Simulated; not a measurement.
# Simulated STM of Cr monolayer on V(100), started antiferromagnetic, part 2 of 4

Aim: Tersoff-Hamann images and vacuum spectra of Cr monolayer on V(100), started antiferromagnetic.

Plane-wave DFT, PBE, built-in PAW (the session's first sound run).

So far: The structure; Relaxation.

In doubt: warnings of the run leave room for a lower electronic state, so energies may not be the lowest and differences between runs may mislead.

### Step 2. Relaxation (continued)

Site moment by atom:

| atom | site moment (μB) |
| --- | --- |
| V1 | 0.00 |
| V2 | 0.00 |
| V3 | -0.07 |
| V4 | 0.07 |
| V5 | 0.00 |
| V6 | 0.00 |
| V7 | -0.14 |
| V8 | 0.14 |
| V9 | 0.00 |
| V10 | 0.00 |
| Cr11 | 1.78 |
| Cr12 | -1.78 |

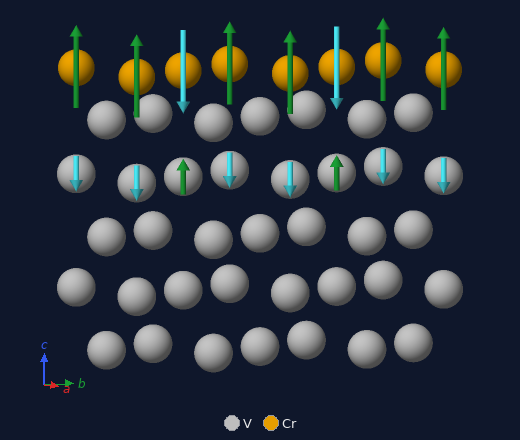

Site moment as arrows, the longest 1.78 μB. Up and down stand for the sign. Arrows give size and sign along the axis of quantisation, drawn up and down the page. Each arrow also spans its atom, so small moments look longer than they are. The two directions have two colours. 1×2×1 cells are drawn. Some periodic images of atoms are drawn too.

The relaxation took 5 steps and lowered the energy by 0.14 eV; the largest force on the free atoms ends at 0.0085 eV/Å.

The work function of the upper face is 3.94 eV.

### Step 3. Images and spectra

This step: plane-wave DFT, PBE, built-in PAW; Tersoff-Hamann images.

In the Tersoff-Hamann model the current follows the density of the states between the Fermi level and the bias, at the tip's place. That density is a faint tail, so the mesh is dense, empty bands are added and converged tightly, and narrow windows give the spectrum.

Input file input.yaml:

```yaml
crystal:
  lattice:
    - [4.2709249584, 0.0, 0.0]
    - [0.0, 4.2709249584, 0.0]
    - [0.0, 0.0, 24.4670980392]
  atoms:
    - { symbol: V, position: [0.0, 0.5, 0.347405319] }
    - { symbol: V, position: [0.5, 0.0, 0.347405319] }
    - { symbol: V, position: [0.0, 0.0, 0.4091208522] }
    - { symbol: V, position: [0.5, 0.5, 0.4091208522] }
    - { symbol: V, position: [0.0, 0.5, 0.4674660091] }
    - { symbol: V, position: [0.5, 0.0, 0.4674660091] }
    - { symbol: V, position: [0.0, 0.0, 0.5295076302] }
    - { symbol: V, position: [0.5, 0.5, 0.5295076931] }
    - { symbol: V, position: [0.0, 0.5, 0.5914816978] }
    - { symbol: V, position: [0.5, 0.0, 0.5914816978] }
    - { symbol: Cr, position: [0.0, 0.0, 0.6419500122], spin: 3.0 }
    - { symbol: Cr, position: [0.5, 0.5, 0.6419499808], spin: -3.0 }
magnetization:
  spin_polarized: true
kpoints:
  mp_grid: { grid: [14, 14, 1] }
hamiltonian:
  xc: pbe
scf:
  occupations: { method: fermi_dirac, width: 0.05 }
  convergence: { dr2_threshold: 1.0e-09 }
  n_extra_bands: 25
efield:
  axis: 3
  dipole_correction: true
  ramp_position: 0.97
  ramp_width: 0.06
output:
  band_densities:
    - { e_range: [-0.1, 0] }
    - { e_range: [-0.5, 0] }
    - { e_range: [-1.0, 0] }
    - { e_range: [0, 0.1] }
    - { e_range: [0, 0.5] }
    - { e_range: [0, 1.0] }
    - { e_range: [-2.0, -1.8] }
    - { e_range: [-1.8, -1.6] }
    - { e_range: [-1.6, -1.4] }
    - { e_range: [-1.4, -1.2] }
    - { e_range: [-1.2, -1.0] }
    - { e_range: [-1.0, -0.8] }
    - { e_range: [-0.8, -0.6] }
    - { e_range: [-0.6, -0.4] }
    - { e_range: [-0.4, -0.2] }
    - { e_range: [-0.2, 0.0] }
    - { e_range: [0.0, 0.2] }
    - { e_range: [0.2, 0.4] }
    - { e_range: [0.4, 0.6] }
    - { e_range: [0.6, 0.8] }
    - { e_range: [0.8, 1.0] }
    - { e_range: [1.0, 1.2] }
    - { e_range: [1.2, 1.4] }
    - { e_range: [1.4, 1.6] }
    - { e_range: [1.6, 1.8] }
    - { e_range: [1.8, 2.0] }
  band_residual_tolerance: 0.0001
  dos: { projected: true, e_range: [-5, 4] }
  write_potential: true
  write_density: true
  volumetric_format: npy
```

On the command line:

```bash
dft run input.yaml --threads 4 --pin off --max-ram 6144MiB --backend cpu --events-out ev --progress --plain --runs-dir out
```

Numbers of over 12 decimals in the logs are rounded to 6 here.

The log of the run:

```text
[...]
Crystal: 12 atoms, lattice volume = 446.299 Å³
Basis set: ecut = 420 eV, 8665 PW (Γ)
Bands: 104, of which v1, the nominal top of the filled ones, is band 79 counted from 1 (78 counted from 0)
Symmetry: 8 space group operations
k-points: 36 of 196
[...]
Starting moments: Σ|m| = 6 μB on 2 of 12 sites
[...]
SCF iter   1: F=—  HF=-35879.714021 eV  |F-HF|=—  |Δ(HF+E_count)|=         —  Δρ=7.47e-2 (↑7.47e-2 ↓7.47e-2)  dr2=4.00e2  dr2_m=3.09e0  M=0.000 μB ∫|m|=3.614 μB  β_m=0.30  ethr=3.10e-3  p=0.000 e·Å  D=2.33e-7 V/Å  ΔV_dip=-0.00 eV  dr2_dipole=1.15e-1  V_vac-E_F(+/−)=8.96/8.96 eV  ⟨swp⟩=9.2  Hψ=36704  notcnv=0  defer=21
[...]
SCF iter  28: F=-35873.201233 eV  HF=-35873.201233 eV  |F-HF|=2.84e-10  |Δ(HF+E_count)|=  2.18e-11  Δρ=9.26e-8 (↑9.26e-8 ↓8.69e-8)  dr2=3.39e-10  dr2_m=9.16e-12  M=-0.000 μB ∫|m|=5.124 μB  ethr=1.00e-12  p=-0.009 e·Å  D=-3.79e-3 V/Å  ΔV_dip=0.09 eV  dr2_dipole=5.29e-11  V_vac-E_F(+/−)=3.95/3.86 eV  ⟨swp⟩=2.5  Hψ=18760  notcnv=0
SCF 1 converged in 28 iterations: F = -35873.201233 eV  dr2 = 3.39e-10
[...]
Symmetry: 4 space group operations
k-points: 64 of 196
[...]
SCF iter   1: F=—  HF=-35873.201233 eV  |F-HF|=—  |Δ(HF+E_count)|=         —  Δρ=9.28e-8 (↑9.28e-8 ↓8.59e-8)  dr2=3.31e-10  dr2_m=9.25e-12  M=-0.000 μB ∫|m|=5.124 μB  ethr=1.00e-12  p=-0.009 e·Å  D=-3.79e-3 V/Å  ΔV_dip=0.09 eV  dr2_dipole=5.20e-11  V_vac-E_F(+/−)=3.95/3.86 eV  ⟨swp⟩=1.5  Hψ=54484  notcnv=0
efield: sawtooth ramp at fractional position 0.9700 (kept from the solve that this one continues, or follows in the run), width 0.0600; the density the first Hamiltonian is built on has a dipole p = -0.009 e·Å; the dipole correction subtracts the counter field D = -3.79e-3 V/Å, which shifts the + side's vacuum level by +0.09 eV against the − side's; the planar-averaged density in the ramp window peaks in size at 1.0e-5 e/Å³
[...]
SCF iter   2: F=—  HF=-35873.201233 eV  |F-HF|=—  |Δ(HF+E_count)|=   3.11e-8  Δρ=3.73e-6 (↑3.73e-6 ↓3.64e-6)  dr2=3.15e-6  dr2_m=8.42e-10  M=-0.000 μB ∫|m|=5.124 μB  β_m=0.30  ethr=1.00e-12  p=-0.009 e·Å  D=-3.80e-3 V/Å  ΔV_dip=0.09 eV  dr2_dipole=1.36e-6  V_vac-E_F(+/−)=3.95/3.86 eV  ⟨swp⟩=5.9  Hψ=34287  notcnv=0
[...]
SCF iter   5: F=-35873.201233 eV  HF=-35873.201233 eV  |F-HF|=2.10e-9  |Δ(HF+E_count)|=   5.24e-9  Δρ=1.49e-7 (↑1.45e-7 ↓1.49e-7)  dr2=1.93e-10  dr2_m=5.75e-11  M=-0.000 μB ∫|m|=5.124 μB  ethr=1.00e-12  p=-0.009 e·Å  D=-3.79e-3 V/Å  ΔV_dip=0.09 eV  dr2_dipole=1.01e-11  V_vac-E_F(+/−)=3.95/3.86 eV  ⟨swp⟩=1.0  Hψ=29621  notcnv=0
SCF 2 converged in 5 iterations: F = -35873.201233 eV  dr2 = 1.93e-10
[...]
NSCF: frozen V_eff on 36 k-points
[...]
SCF converged after 28 iterations
an eigenvalue changed by more than its tolerance at an iteration that met the thresholds in force, so the SCF went on 2 times, its first undamped step at iteration 22: the last check found none over its tolerance
Magnetization: -0.0001 μB (79.0000 up, 79.0000 down)
Absolute magnetization: 5.1789 μB (∫|ρ↑−ρ↓|, with the PAW one-centre terms)
[...]
Per-site moments (μB) at R_I (Å): [(-6.333938709935039e-5, 1.078851), (-6.333938709940463e-5, 1.078851), (-0.082064, 1.059576), (0.082108, 1.059576), (1.352483814085126e-5, 1.059576), (1.3524838140890404e-5, 1.059576), (-0.164240, 1.080360), (0.164243, 1.080359), (1.8841647091076288e-7, 1.017543), (1.8841647112673842e-7, 1.017543), (1.805773, 1.017543), (-1.805760, 1.017543)]
Free energy (F): -35873.201233 eV
[...]
Internal energy: -35873.085480 eV  (E = F + TS)
E sigma→0 (E₀):  -35873.143356 eV
Entropy (-TS):   -0.115753 eV (-9.646 meV/atom)
Fermi energy:    3.669366 eV
Dipole field:    D = -0.003800 V/Å  (p = -0.009372 e·Å, saw-weighted, corrected)
Work function:   Φ+ = 3.9517 eV   Φ− = 3.8587 eV
[...]
--- Band table (eV; the first three rows and the last of 72) ---
  k-point 0 ↑: bands = [... 75 lower, 3.6452, 3.6557, 3.9199, 3.9199, 3.9357, 3.9357, 4.0909, 4.0909, ... 21 higher]
  k-point 1 ↑: bands = [... 75 lower, 3.6072, 3.6324, 3.8341, 3.8868, 3.9324, 3.9520, 4.0624, 4.0691, ... 21 higher]
  k-point 2 ↑: bands = [... 75 lower, 3.5367, 3.6096, 3.7343, 3.7601, 3.9282, 3.9370, 3.9950, 4.0417, ... 21 higher]
  k-point 35 ↓: bands = [... 75 lower, 3.1648, 3.7476, 3.8054, 3.8309, 3.8959, 3.8959, 4.0771, 4.0771, ... 21 higher]
--- Band densities, each state counted as filled ---
  window                                       electrons  max residual (eV)  cut levels
  e_range: [-0.1, 0]                 0.744898 + 0.744898             3.5e-6           0
  e_range: [-0.5, 0]                 4.836735 + 4.836735             3.5e-6           0
  e_range: [-1, 0]                   9.882653 + 9.882653             3.5e-6           0
  e_range: [0, 0.1]                  0.596939 + 0.596939             6.9e-6           0
  e_range: [0, 0.5]                  5.321429 + 5.321429             1.9e-5           0
  e_range: [0, 1]                    8.826531 + 8.826531             4.8e-5           0
  e_range: [-2, -1.8]                1.071429 + 1.071429             2.7e-6           0
  e_range: [-1.8, -1.6]              1.979592 + 1.979592             2.3e-6           0
  e_range: [-1.6, -1.4]              2.214286 + 2.214286             2.8e-6           0
  e_range: [-1.4, -1.2]              1.923469 + 1.923469             2.5e-6           0
  e_range: [-1.2, -1]                2.260204 + 2.260204             2.2e-6           0
  e_range: [-1, -0.8]                2.142857 + 2.142857             2.2e-6           0
  e_range: [-0.8, -0.6]              1.954082 + 1.954082             2.6e-6           0
  e_range: [-0.6, -0.4]              2.489796 + 2.489796             2.0e-6           0
  e_range: [-0.4, -0.2]              1.836735 + 1.836735             2.1e-6           0
  e_range: [-0.2, 0]                 1.459184 + 1.459184             3.5e-6           0
  e_range: [0, 0.2]                  1.607143 + 1.607143             1.0e-5           0
  e_range: [0.2, 0.4]                2.551020 + 2.551020             1.1e-5           0
  e_range: [0.4, 0.6]                1.959184 + 1.959184             4.7e-5           0
  e_range: [0.6, 0.8]                1.642857 + 1.642857             4.8e-5           0
  e_range: [0.8, 1]                  1.066327 + 1.066327             4.4e-5           0
  e_range: [1, 1.2]                  0.913265 + 0.913265             4.7e-5           0
  e_range: [1.2, 1.4]                1.612245 + 1.612245             4.1e-5           0
  e_range: [1.4, 1.6]                2.316327 + 2.316327             4.5e-5           0
  e_range: [1.6, 1.8]                1.821429 + 1.821429             4.1e-6           0
  e_range: [1.8, 2]                  2.525510 + 2.525510             2.6e-6           0
```

Wall time 6 min (4 threads of Intel Xeon Platinum 8488C (Sapphire Rapids), shared host); peak memory 4 GiB; 23 min of CPU time.

In the SCF lines HF is the Harris–Foulkes energy and dr2 the Hartree energy of the density residual, in eV; the loop may stop once dr2 is under the threshold and the program's other checks hold. Hψ counts applications of the Hamiltonian.

This step gave:

```
energy at zero smearing        : -35873.1434 eV
work function, upper face      : 3.952 eV
work function, lower face      : 3.859 eV
dipole along the normal        : -0.009372 e·Å
decay constant at -0.1 V       : 1.008 Å⁻¹
decay constant at -0.5 V       : 1.002 Å⁻¹
decay constant at -1 V         : 1.036 Å⁻¹
decay constant at +0.1 V       : 1.014 Å⁻¹
decay constant at +0.5 V       : 1.004 Å⁻¹
decay constant at +1 V         : 0.9887 Å⁻¹
step between the vacuum levels : 0.09298 eV
```

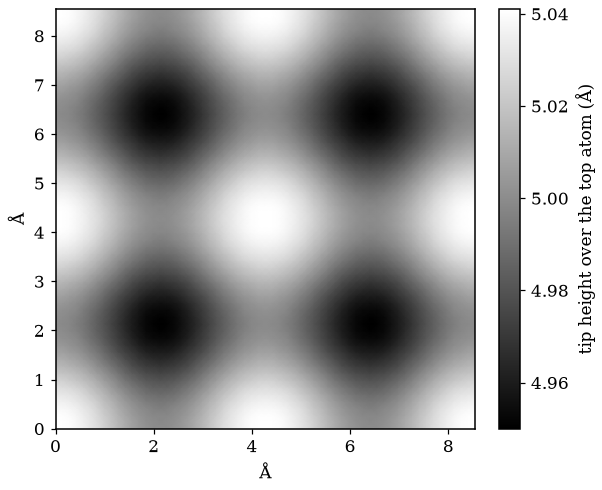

Tip height over the top atom over a1 and a2. Constant current at the density 9.213e-06 e/Å^3, sample bias +0.5 V, tip polarisation 0.4 along the up spin. The cell is repeated, with its origin at the lower left corner.

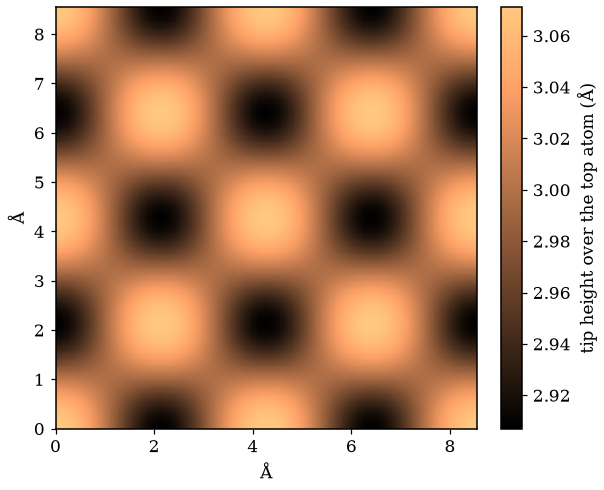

Tip height over the top atom over a1 and a2. Constant current at the density 1.160e-03 e/Å^3, sample bias +1 V. The cell is repeated, with its origin at the lower left corner.

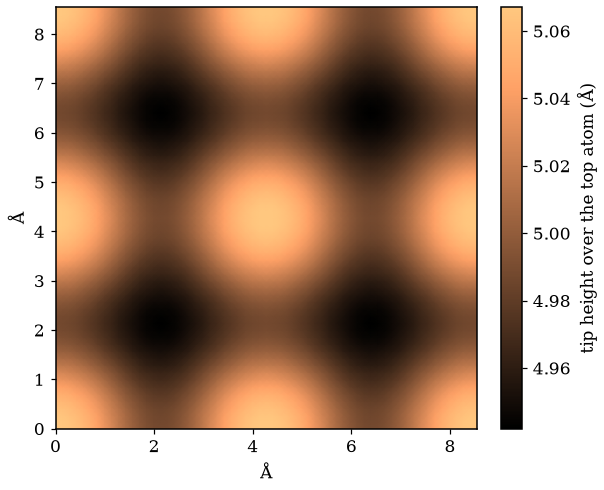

Tip height over the top atom over a1 and a2. Constant current at the density 2.221e-05 e/Å^3, sample bias +1 V, tip polarisation 0.4 along the up spin. The cell is repeated, with its origin at the lower left corner.

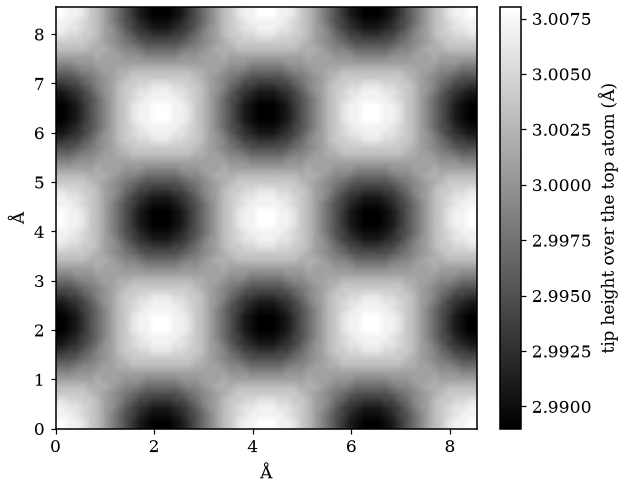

Tip height over the top atom over a1 and a2. Constant current at the density 4.313e-04 e/Å^3, sample bias -0.5 V. The cell is repeated, with its origin at the lower left corner.

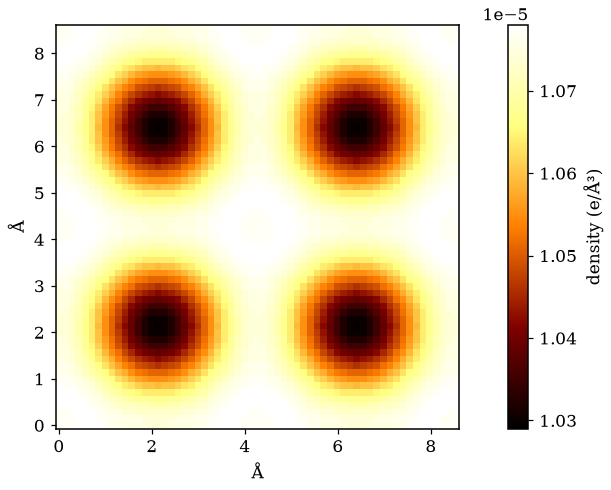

Density over a1 and a2. Constant height 5 Å over the top atom, sample bias -1 V, tip polarisation 0.4 along the up spin. The cell is repeated, with its origin at the lower left corner.

Local density of states 4 A over the top atom against energy, zero at the Fermi level; values in e/(Å³ eV):

| energy (eV) | mean over the cell | over the first top atom | over the second top atom | over Cr (atom 11) | over V (atom 9) |
| --- | --- | --- | --- | --- | --- |
| -1.90 | 4.7e-6 | 3.4e-6 | 3.4e-6 | 3.4e-6 | 5.8e-6 |
| -1.70 | 8.0e-6 | 5.2e-6 | 5.2e-6 | 5.2e-6 | 1.1e-5 |
| -1.50 | 1.0e-5 | 9.7e-6 | 9.7e-6 | 9.7e-6 | 1.0e-5 |
| -1.30 | 1.2e-5 | 1.3e-5 | 1.3e-5 | 1.3e-5 | 1.1e-5 |
| -1.10 | 2.8e-5 | 2.6e-5 | 2.6e-5 | 2.6e-5 | 2.9e-5 |
| -0.90 | 2.3e-5 | 2.1e-5 | 2.1e-5 | 2.1e-5 | 2.5e-5 |
| -0.70 | 6.1e-5 | 6.0e-5 | 6.0e-5 | 6.0e-5 | 6.2e-5 |
| -0.50 | 8.5e-5 | 8.3e-5 | 8.3e-5 | 8.3e-5 | 8.7e-5 |
| -0.30 | 1.2e-4 | 1.2e-4 | 1.2e-4 | 1.2e-4 | 1.2e-4 |
| -0.10 | 1.5e-4 | 1.5e-4 | 1.5e-4 | 1.5e-4 | 1.5e-4 |
| -0.05 | 8.0e-5 | 7.8e-5 | 7.8e-5 | 7.8e-5 | 8.2e-5 |
| 0.05 | 7.1e-5 | 7.0e-5 | 7.0e-5 | 7.0e-5 | 7.2e-5 |
| 0.10 | 9.4e-5 | 9.4e-5 | 9.4e-5 | 9.4e-5 | 9.4e-5 |
| 0.30 | 1.4e-4 | 1.4e-4 | 1.4e-4 | 1.4e-4 | 1.4e-4 |
| 0.50 | 2.6e-4 | 2.7e-4 | 2.7e-4 | 2.7e-4 | 2.4e-4 |
| 0.70 | 2.3e-4 | 2.5e-4 | 2.5e-4 | 2.5e-4 | 2.1e-4 |
| 0.90 | 1.1e-4 | 1.3e-4 | 1.3e-4 | 1.3e-4 | 9.8e-5 |
| 1.10 | 1.9e-4 | 2.0e-4 | 2.0e-4 | 2.0e-4 | 1.7e-4 |
| 1.30 | 3.4e-4 | 3.6e-4 | 3.6e-4 | 3.6e-4 | 3.2e-4 |
| 1.50 | 2.9e-4 | 3.2e-4 | 3.2e-4 | 3.2e-4 | 2.7e-4 |
| 1.70 | 2.1e-4 | 2.3e-4 | 2.3e-4 | 2.3e-4 | 2.0e-4 |
| 1.90 | 3.2e-4 | 3.5e-4 | 3.5e-4 | 3.5e-4 | 2.8e-4 |

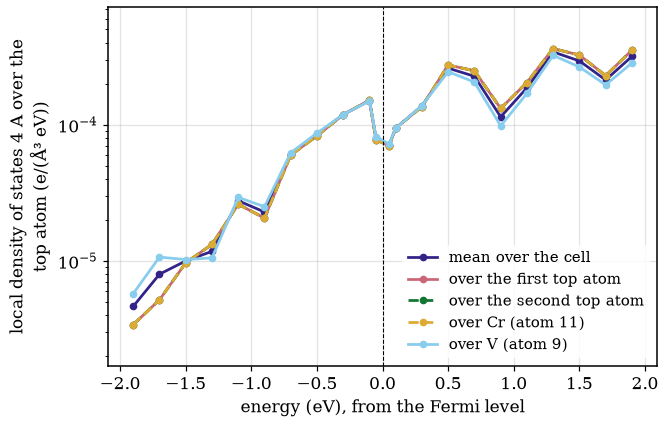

Local density of states 4 A over the top atom, plotted against energy.

The spin polarisation of the vacuum states at 4 A by energy, zero at the Fermi level:

| energy (eV) | mean over the cell | over the first top atom | over the second top atom | over Cr (atom 11) | over V (atom 9) |
| --- | --- | --- | --- | --- | --- |
| -1.90 | -1.5e-6 | -0.352 | 0.352 | -0.352 | -8.9e-7 |
| -1.70 | 4.1e-6 | -0.262 | 0.262 | -0.262 | 1.2e-6 |
| -1.50 | 1.0e-5 | 0.251 | -0.251 | 0.251 | 9.3e-6 |
| -1.30 | 1.2e-5 | 0.438 | -0.438 | 0.438 | 1.2e-5 |
| -1.10 | -8.5e-6 | 0.269 | -0.269 | 0.269 | -5.7e-6 |
| -0.90 | 5.0e-6 | 0.166 | -0.166 | 0.166 | 3.5e-6 |
| -0.70 | 8.6e-6 | 0.0167 | -0.0166 | 0.0167 | 8.5e-6 |
| -0.50 | 4.2e-6 | -0.0160 | 0.0160 | -0.0160 | 4.1e-6 |
| -0.30 | 1.2e-5 | 0.126 | -0.126 | 0.126 | 1.2e-5 |
| -0.10 | -1.4e-5 | 0.163 | -0.163 | 0.163 | -1.3e-5 |
| -0.05 | -3.3e-5 | 0.231 | -0.231 | 0.231 | -3.1e-5 |
| 0.05 | 4.8e-6 | 0.175 | -0.175 | 0.175 | 3.6e-6 |
| 0.10 | 3.3e-5 | 0.262 | -0.261 | 0.262 | 3.2e-5 |
| 0.30 | 6.0e-5 | 0.351 | -0.351 | 0.351 | 5.4e-5 |
| 0.50 | -2.4e-5 | 0.443 | -0.443 | 0.443 | -2.4e-5 |
| 0.70 | -1.0e-5 | 0.504 | -0.504 | 0.504 | -1.2e-5 |
| 0.90 | -2.2e-5 | 0.578 | -0.578 | 0.578 | -2.2e-5 |
| 1.10 | 2.6e-5 | -0.00710 | 0.00714 | -0.00710 | 2.7e-5 |
| 1.30 | 2.6e-5 | -0.335 | 0.335 | -0.335 | 2.4e-5 |
| 1.50 | -4.5e-5 | -0.430 | 0.430 | -0.430 | -4.6e-5 |
| 1.70 | -1.4e-5 | -0.375 | 0.375 | -0.375 | -1.5e-5 |
| 1.90 | -5.5e-6 | -0.314 | 0.314 | -0.314 | -6.2e-6 |

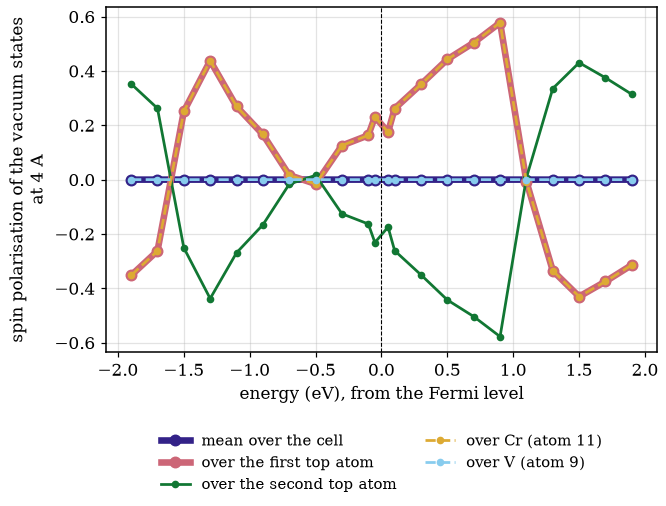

Spin polarisation of the vacuum states at 4 A against energy.

States from -0.1 to 0 eV. Table of planar mean of the window's density by height over the top atom:

| height over the top atom (Å) | planar mean of the window's density (e/Å³) |
| --- | --- |
| 1.50 | 0.00108 |
| 1.75 | 6.8e-4 |
| 2.00 | 4.2e-4 |
| 2.25 | 2.6e-4 |
| 2.50 | 1.6e-4 |
| 2.75 | 9.6e-5 |
| 3.00 | 5.9e-5 |
| 3.25 | 3.6e-5 |
| 3.50 | 2.2e-5 |
| 3.75 | 1.3e-5 |
| 4.00 | 8.0e-6 |
| 4.25 | 4.8e-6 |
| 4.50 | 2.9e-6 |
| 4.75 | 1.7e-6 |
| 5.00 | 1.0e-6 |
| 5.25 | 6.2e-7 |
| 5.50 | 3.7e-7 |
| 5.75 | 2.2e-7 |
| 6.00 | 1.3e-7 |
| 6.25 | 7.8e-8 |
| 6.50 | 4.7e-8 |
| 6.75 | 2.8e-8 |
| 7.00 | 1.7e-8 |

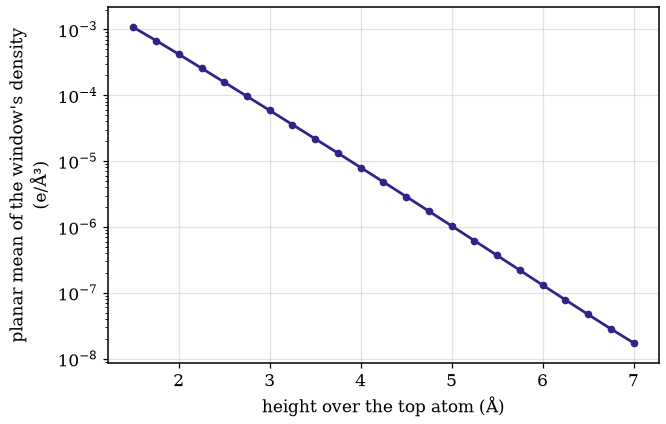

Planar mean of the window's density, plotted against height over the top atom.

(Part 2 of 4 ends here.)

[Logs are printed without paths, hosts, clocks, repeated set-up lines and the standing remarks that a program may print on its own settings, such as how far it seeks lower states.]

[Hosts, paths, dates, database ids (printed as entryN), source tags and the programs' standing remarks are cut or masked in the printed files.]
